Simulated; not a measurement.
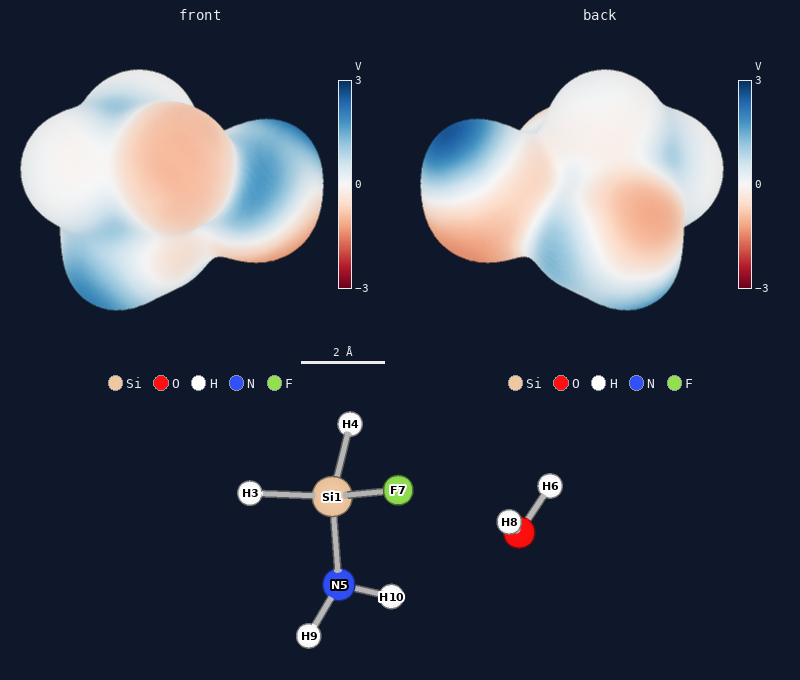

The picture shows: FH4NSi···H2O. The molecular electrostatic potential painted on the density surface at 0.002 e/bohr³, seen from the front and from behind; red is negative and blue positive. The bare structure is drawn below in the same view.

The product side of a reaction path; geometry: PBE0-D4/def2-TZVP.

Computed with RKS PBE0-D4/def2-TZVPP.

| atom | x (Å) | y (Å) | z (Å) |
| --- | --- | --- | --- |
| Si | -1.0039 | 0.1644 | -0.6183 |
| O | 1.3620 | -0.9708 | 1.2361 |
| H | -1.8788 | 0.6498 | -1.7095 |
| H | -1.7534 | -0.2543 | 0.5850 |
| N | 0.1084 | 1.3806 | -0.2457 |
| H | 1.0967 | -1.5584 | 1.9468 |
| F | -0.3261 | -1.2018 | -1.1634 |
| H | 1.1741 | -1.4520 | 0.4234 |
| H | 0.4388 | 2.0266 | -0.9421 |
| H | 0.7821 | 1.2159 | 0.4876 |

Question: Describe the electrostatic potential map.

Answer: The most negative region (about −1.3 V) lies over O2, the most positive (about +2.4 V) over H6. O2 is a likely acceptor of a hydrogen bond.

Run time: the PBE0-D4/def2-TZVPP run behind this (10 atoms in its input) took 1.8 s (wall time) on 4 threads of Arm Neoverse V2. The command was `dft run in.yaml --threads 4 --pin off --events-out ev --progress --plain --max-ram 9574MiB`. The host was shared, so the time is rough. The program was a development build.
